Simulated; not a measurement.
## Geometry relaxation, with input and output: LuSi$_{2}$ (part 2 of 2)

Continued. System: LuSi$_{2}$ (P6/mmm, 3 atoms in the cell). Method: DFT PBEsol, scalar-relativistic, plane waves, PAW, no spin polarisation; cutoff 420 eV, 6×6×6 k-mesh, Gaussian smearing of 0.1 eV. The structure was built on a prototype by a generator; it need not be a known phase.

Geometry of the input (Å; fractional positions):
```
3.7468  0.0000  0.0000
-1.8734  3.2448  0.0000
0.0000  0.0000  4.0569
Lu 0.0000  0.0000  0.0000
Si 0.3333  0.6667  0.5000
Si 0.6667  0.3333  0.5000
```

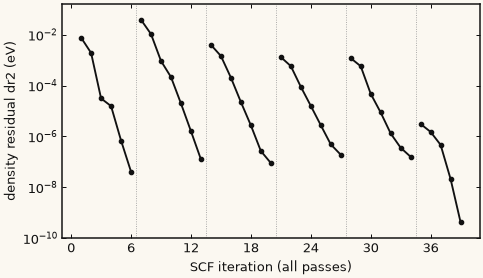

Convergence of the self-consistent field: density residual dr2 against the SCF iteration. The dotted lines part the SCF passes of the relaxation: geometry steps, rejected trials and re-solves on a re-selected basis. The 6 passes take 5 to 7 iterations each, 39 in all.

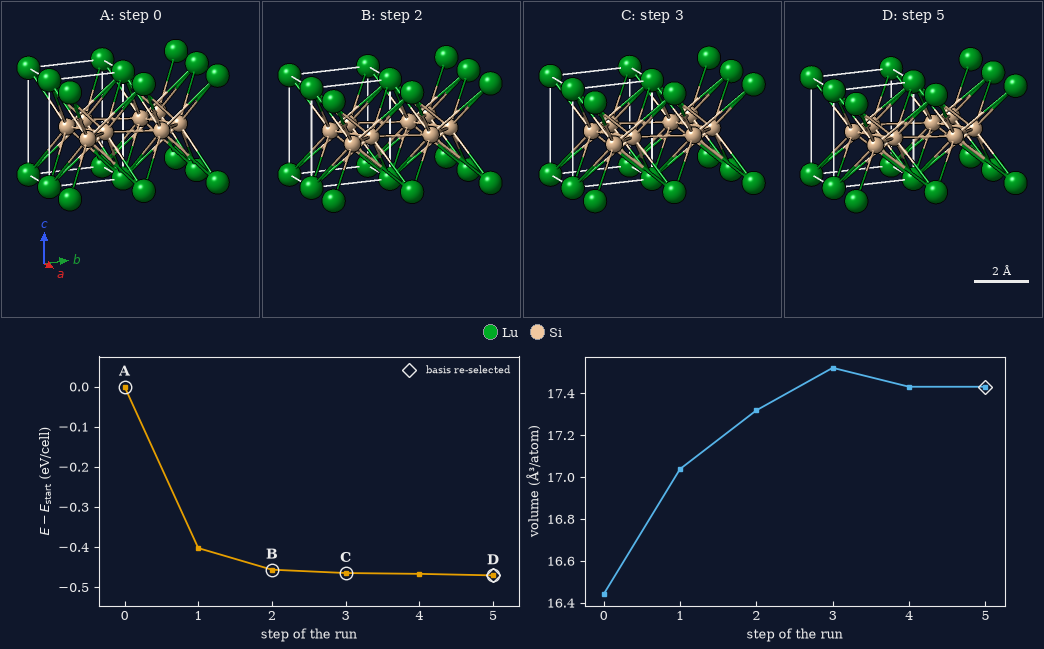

Frames of the relaxation (ball-and-stick view of the cell of the calculation, repeated 2 × 2 × 1, seen slightly off an axis) above the curves, on which the letters mark them (the first geometry is step 0 here and step 1 in the log).

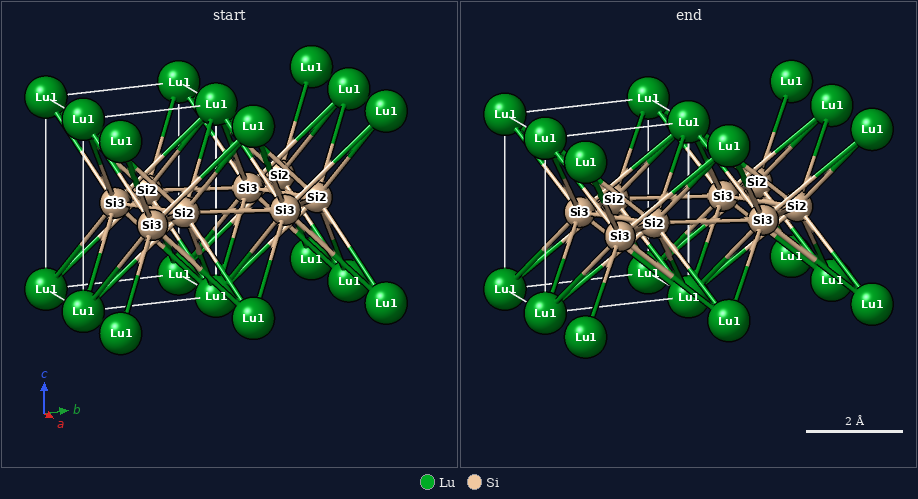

Before (left) and after (right) the relaxation, at one scale (ball-and-stick view of the cell of the calculation, repeated 2 × 2 × 1, seen slightly off an axis). No atom moves by more than 0.005 Å relative to the cell. The drawn cell changes as follows: a = b 3.747 → 4.043 Å (+7.9 %), c 4.057 → 3.693 Å (−9.0 %); the volume changes by +6.0 %. Distances before and after: Si2–Si3 2.163 → 2.334 Å, Lu1–Si2 2.965 → 2.977 Å. The space group stays P6/mmm (No. 191). The energy falls by 0.467 eV per cell of the calculation in 4 geometry steps. All forces vanish by symmetry, so only the cell relaxes. Pressure: 13.54 GPa at the start and 0.34 GPa at the end. A last SCF at the same geometry on a re-selected plane-wave basis shifts the energy by −3.8 meV per cell of the calculation. (Atoms are counted from 1 in the order of the input.)

```
basis re-selected at this cell: Δ(F+E_penalty+E_count) = -3.821e-3 eV, ΔP = +0.067 GPa vs the last step (what re-selecting the basis moved, of the pressure what is left beyond the Pulay correction that the steps carried, after the strain that the cell walked since its last selection, with what the two solves' SCF thresholds leave and, on support functions, any second-order correction that the steps lacked; it is no measure of the basis error at this ecutwfc). The dense FFT grid was sized anew with the basis: this SCF ran on 30×30×25 points, the steps before it on 27×27×30, so part of this shift can come from that change (see relax.cell in the input reference). This SCF's stress stands 3.65e-1 GPa from its target on what of the cell is left free (relax.cell.stress_tol is 5.00e-1 GPa) and its largest allowed force component is 2.59e-16 eV/Å (relax.f_tol is 5.00e-2 eV/Å): within both
SCF converged after 5 iterations
Free energy (F): -15855.940673 eV
Harris-Foulkes:  -15855.940673 eV  (|F-HF|=1.09e-10)
Internal energy: -15855.931214 eV  (E = F + TS)
E sigma→0 (E₀):  -15855.935944 eV
Entropy (-TS):   -0.009459 eV (-3.153 meV/atom)
Fermi energy:    13.910702 eV
--- Per-component energies (eV) ---
  E_band       = 52.617937
  E_kinetic    = 507.365719
  E_local      = -7392.260935  (includes V_loc(G=0)·N_el)
  E_nonlocal   = 631.737780
  E_hartree    = 3158.399772
  E_xc         = -330.058541
  E_vxc        = -356.705217  (∫ρ·V_xc dr)
  E_paw        = -8252.334205  (= ΣΔE_a)
  E_vpaw       = 345.679475  (= ΣTr[D̂ρ^β])
  E_aug_tail   = 0.000051  (compensation charges beyond the density's cutoff)
  E_ewald      = -4180.036144
  E_core_change = 1.255289  (= ΣΔE_core)
  E_smearing   = -0.009459  (= −TS)
  E_closure    = 0.000000  (closes the sum)
  Σ components = -15855.940673   (vs F -15855.940673, Δ=0.00e0)
--- Forces (eV/Å), atoms counted from 1 ---
  atom   1  Lu     0.00000000     0.00000000     0.00000000
  atom   2  Si     0.00000000     0.00000000     0.00000000
  atom   3  Si    -0.00000000     0.00000000     0.00000000
  max |Σ_I F_I| component: 3.70e-17 eV/Å
--- Stress (GPa, compression-positive) ---
        0.365195       0.000000       0.000000
        0.000000       0.365195      -0.000000
        0.000000      -0.000000       0.291874
  P = ⅓ Tr σ = 0.3408 GPa (3.408 kbar)
--- Band table (eV; the first three rows and the last of 28) ---
  k-point 0: bands = ["-42.4363", "-13.1508", "-13.1508", "-13.0881", "1.0512", "8.6371", "8.6880", "8.6903", "8.6903", "8.7051", "8.7051", "8.7333", "9.9574", "9.9574", "12.1186", "12.3006", "12.4881", "14.6412", "14.6412", "16.8216", "16.8216"]
  k-point 1: bands = ["-42.4352", "-13.1462", "-13.1462", "-13.1347", "1.3355", "8.6458", "8.6543", "8.6741", "8.6741", "8.7019", "8.7019", "8.7335", "9.9319", "10.2139", "10.2139", "12.7189", "13.6754", "13.6754", "14.1812", "17.0582", "17.0582"]
  k-point 2: bands = ["-42.4331", "-13.2262", "-13.1369", "-13.1369", "2.0343", "7.7649", "8.6294", "8.6294", "8.6623", "8.7285", "8.7285", "8.7338", "8.7439", "10.8588", "10.8588", "12.6495", "12.6495", "13.3557", "15.1710", "15.1710", "16.3218"]
  k-point 27: bands = ["-42.4296", "-13.2378", "-13.1972", "-13.1972", "4.6997", "4.6997", "8.6235", "8.6964", "8.7192", "8.7192", "8.7198", "8.7205", "8.7341", "8.7341", "10.2798", "10.2798", "13.9772", "16.4103", "16.4103", "18.0552", "18.3980"]
--- Relaxed structure (5 steps of the walk, 5 accepted, 1 SCFs on fresh bases) ---
  F+E_penalty+E_count = -15855.94067297 eV   max|allowed force component| = 2.591e-16 eV/Å   (the final SCF, on the basis selected at the relaxed cell)
  cell:  # Å, volume = 52.2950 Å³
    - [4.043467154193953, -6.23062743516728e-11, 0.0]
    - [-2.021733577043018, 3.5017452749310864, 0.0]
    - [0.0, 0.0, 3.6933626336542025]
  atoms:
    - { symbol: Lu, position: [-2.4882292238703204e-34, -2.035131751261559e-34, 0.0] }
    - { symbol: Si, position: [0.33333333333333326, 0.6666666666666666, 0.5] }
    - { symbol: Si, position: [0.6666666666666666, 0.3333333333333333, 0.5] }
```

Trajectory as extended XYZ (Å, eV, eV/Å), 6 frames, from step=1 to step=6:
```
3
Lattice="3.7468 0.0000 0.0000 -1.8734 3.2448 0.0000 0.0000 0.0000 4.0569" Properties=species:S:1:pos:R:3:forces:R:3 step=1 energy=-15855.47027 pressure_GPa=13.54
Lu    0.0000    0.0000    0.0000    0.0000   0.0000   0.0000
Si    0.0000    2.1632    2.0285    0.0000   0.0000   0.0000
Si    1.8734    1.0816    2.0285    0.0000   0.0000   0.0000
3
Lattice="3.9126 0.0000 0.0000 -1.9563 3.3884 0.0000 0.0000 0.0000 3.8556" Properties=species:S:1:pos:R:3:forces:R:3 step=2 energy=-15855.87257 pressure_GPa=4.22
Lu    0.0000    0.0000    0.0000    0.0000   0.0000   0.0000
Si    0.0000    2.2589    1.9278    0.0000   0.0000   0.0000
Si    1.9563    1.1295    1.9278    0.0000   0.0000   0.0000
3
Lattice="3.9839 0.0000 0.0000 -1.9920 3.4502 0.0000 0.0000 0.0000 3.7800" Properties=species:S:1:pos:R:3:forces:R:3 step=3 energy=-15855.92645 pressure_GPa=1.42
Lu    0.0000    0.0000    0.0000    0.0000   0.0000   0.0000
Si    0.0000    2.3001    1.8900    0.0000   0.0000   0.0000
Si    1.9920    1.1501    1.8900    0.0000   0.0000   0.0000
3
Lattice="4.0248 0.0000 0.0000 -2.0124 3.4856 0.0000 0.0000 0.0000 3.7470" Properties=species:S:1:pos:R:3:forces:R:3 step=4 energy=-15855.93481 pressure_GPa=-0.07
Lu    0.0000    0.0000    0.0000    0.0000   0.0000   0.0000
Si    0.0000    2.3237    1.8735    0.0000   0.0000   0.0000
Si    2.0124    1.1619    1.8735    0.0000   0.0000   0.0000
3
Lattice="4.0435 0.0000 0.0000 -2.0217 3.5017 0.0000 0.0000 0.0000 3.6934" Properties=species:S:1:pos:R:3:forces:R:3 step=5 energy=-15855.93685 pressure_GPa=0.27
Lu    0.0000    0.0000    0.0000    0.0000   0.0000   0.0000
Si    0.0000    2.3345    1.8467    0.0000   0.0000   0.0000
Si    2.0217    1.1672    1.8467    0.0000   0.0000   0.0000
3
Lattice="4.0435 0.0000 0.0000 -2.0217 3.5017 0.0000 0.0000 0.0000 3.6934" Properties=species:S:1:pos:R:3:forces:R:3 step=6 energy=-15855.94067 pressure_GPa=0.34
Lu    0.0000    0.0000    0.0000    0.0000   0.0000   0.0000
Si    0.0000    2.3345    1.8467    0.0000   0.0000   0.0000
Si    2.0217    1.1672    1.8467    0.0000   0.0000   0.0000
```

Key numbers:

| quantity | value |
| --- | --- |
| outcome | converged |
| space group (tolerance 0.01 Å) | P6/mmm (191) |
| electrons treated | 33 |
| free energy | −15855.9407 eV |
| Fermi energy | 13.911 eV |
| gap on the k-point mesh | none (metallic) |
| pressure | 0.34 GPa |
| final volume | 52.30 Å³ |
| largest force (length of the vector) at the end | under 0.001 eV/Å |
| final cell | a = 4.043 Å, b = 4.043 Å, c = 3.693 Å, α = 90.00°, β = 90.00°, γ = 120.00° |
| wall time | 9.3 s (CPU time 18 s) |
| peak memory | 0.35 GiB |

Hardware: 2 threads of Arm Neoverse V1. The host was shared with other jobs. The program was a development build.
